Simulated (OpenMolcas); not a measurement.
**CH2NSn (SMILES N#[C][SnH2]): a chain of runs**

We compute the energy (ROHF/ANO-R0), then a single-point energy (CASSCF(3,3)/ANO-R1), then the energy along one coordinate (CASPT2(3,3)/ANO-R1), then the energy along one coordinate (SC-NEVPT2(3,3)/ANO-R1), then the energy along one coordinate (MC-PDFT[tPBE](3,3)/ANO-R1) of CH2NSn. 

The calculation is run with OpenMolcas 26.06.

## (1) Starting point

CH2NSn: 5 atoms, total charge 0, spin state doublet. SMILES: `N#[C][SnH2]`. Geometry: relaxed at PBE0-D4/def2-TZVP.

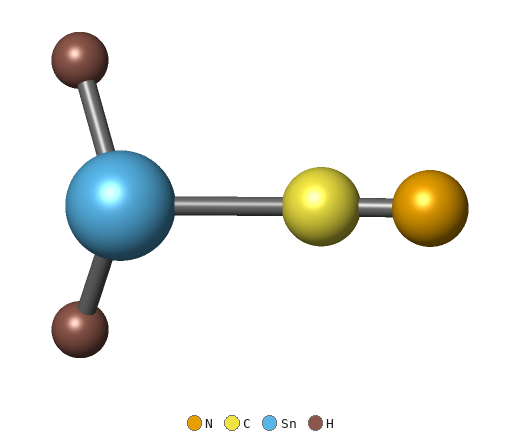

Viewed from a chosen angle; nitrogen amber, carbon yellow, tin blue, hydrogen brown.

## (2) The energy at ROHF/ANO-R0 (sfX2C) (run 1)

coord.xyz reads:

```xyz
5

N      0.833800    -1.535700     1.665600
C      0.506000    -0.851500     0.796000
Sn     0.009600     0.331100    -0.886300
H     -1.648500     0.038200    -1.184000
H      0.349000     1.944400    -0.432600
```

step1.input reads:

```
&gateway
coord=coord.xyz
basis=ANO-R0
group=NoSym
&seward
&scf
uhf
spin=2
prorbitals=0
&rasscf
fileorb=$Project.UnaOrb
spin=2
nactel=1 0 0
inactive=32
ras2=1
outorbitals=Canonical
orblisting=Nothing
```

On the command line:

```sh
$ export MOLCAS_MEM=1860
$ pymolcas step1.input > step1.log
```

Output (excerpt; [...] marks lines left out):

```text
--- Start Module: gateway ---
[...]
--- Stop Module: gateway /rc=_RC_ALL_IS_WELL_ ---
[...]
      Basis functions           39
[...]
--- Start Module: scf ---
[...]
       Convergence after  24 Iterations
[...]
::    Total SCF energy                              -6267.0167930993
[...]
      Total spin, S                                     0.5334310049
[...]
--- Stop Module: scf /rc=_RC_ALL_IS_WELL_ ---
--- Start Module: rasscf ---
[...]
      Number of active orbitals                  1
[...]
      Spin quantum number                      0.5
[...]
      Active orbitals                            1
[...]
      Number of CSFs                             1
[...]
      Number of root(s) required                 1
[...]
      Convergence after  9 iterations
[...]
      printout of CI-coefficients larger than  0.05 for root  1
      energy=   -6267.015591
      conf/sym  1     Coeff  Weight
             1  u   1.00000 1.00000
      Natural orbitals and occupation numbers for root  1
      sym 1:   1.000000
      ************************************************************************************************************************
      *                                                    Final results                                                     *
[...]
::    RASSCF root number  1 Total energy:  -6267.01559126
[...]
      Total electronic charge=   65.000000
      Total            charge=   -0.000000
[...]
      Dipole Moment (debye):
      Origin of the operator (angstrom)=    0.1189    0.0674   -0.5072
                   X=  7.6273E-01               Y=  2.0081E-01               Z= -2.5425E+00           Total=  2.6620E+00
      Quadrupole Moment (debye*angstrom):
[...]
--- Stop Module: rasscf /rc=_RC_ALL_IS_WELL_ ---
[...]
```

It took 4.5 s on 1 thread of Intel Xeon 6975P-C (Granite Rapids), shared host; peak memory 0.41 GiB.

## (3) A single-point energy at CASSCF(3,3)/ANO-R1 (sfX2C, RICD fitting) (run 2)

coord.xyz is that of step 2.

step2.inp reads:

```
* CH2NSn CASSCF
>>> EXPORT MOLCAS_PRINT=2

&gateway
 coord = coord.xyz
 basis = ANO-R0
 group = NoSym

&seward

&rasscf
 fileorb = $CurrDir/step1.RasOrb
 alter = 2
 1 26 32
 1 34 37
 spin = 2
 nactel = 3 0 0
 inactive = 31
 ras2 = 3
 orblisting = Nothing
>>> COPY $Project.RunFile RUNFIL1
>>> COPY $Project.RasOrb INPORB

&gateway
 coord = coord.xyz
 basis = ANO-R1
 group = NoSym
 ricd

&seward
>>> COPY $Project.RunFile RUNFIL2

&expbas

&rasscf
 fileorb = $Project.ExpOrb
 spin = 2
 nactel = 3 0 0
 inactive = 31
 ras2 = 3
 orblisting = Nothing
```

On the command line:

```sh
$ export MOLCAS_MEM=1860
$ pymolcas step2.inp > step2.log
```

Output (excerpt; [...] marks lines left out):

```text
--- Start Module: gateway ---
[...]
      Basis functions           39
[...]
      Number of active orbitals                  3
[...]
      Spin quantum number                      0.5
[...]
      Active orbitals                            3
[...]
      Number of CSFs                             8
[...]
      Number of root(s) required                 1
[...]
      Convergence after 20 iterations
[...]
      printout of CI-coefficients larger than  0.05 for root  1
      energy=   -6267.048030
      conf/sym  111     Coeff  Weight
             1  2u0  -0.98144 0.96322
             8  0u2  -0.18277 0.03340
      Natural orbitals and occupation numbers for root  1
      sym 1:   1.928392   1.000439   0.071169
      ************************************************************************************************************************
      *                                                    Final results                                                     *
[...]
::    RASSCF root number  1 Total energy:  -6267.04802961
[...]
      Basis functions           81
[...]
      Convergence after 15 iterations
[...]
::    RASSCF root number  1 Total energy:  -6267.35686178
[...]
      Total electronic charge=   65.000000
      Total            charge=   -0.000000
[...]
```

Wall time 15 s (1 thread of Intel Xeon 6975P-C (Granite Rapids), shared host); peak memory 0.41 GiB.

[end of part 1 of 4]
